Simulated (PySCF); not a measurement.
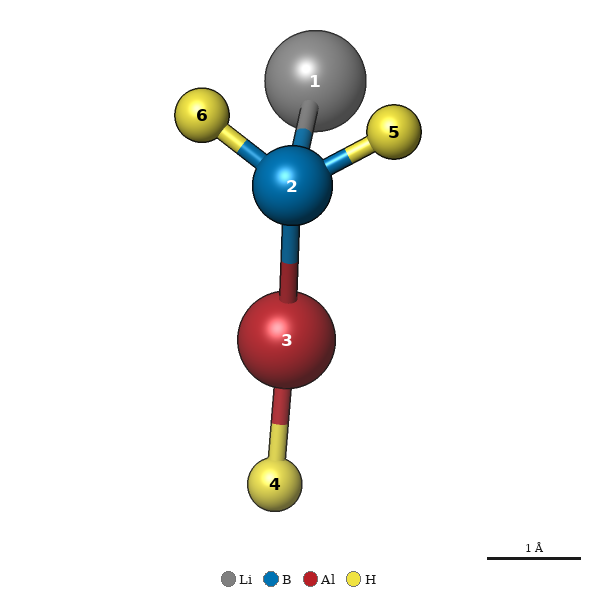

The geometry was computed by an optimisation with PBE-D4/def2-SVP. No frequency run is at hand to confirm it as a minimum.

List the bonds and their lengths.

```csv
bond,length (Å)
Li1–B2,2.118
B2–Al3,1.972
B2–H5,1.241
B2–H6,1.241
Al3–H4,1.607
```

Timing: the run behind this (6 atoms in its input) took 20 s of wall time on 2 threads of AMD EPYC 9B45. The host was shared with other jobs, which can slow a run.
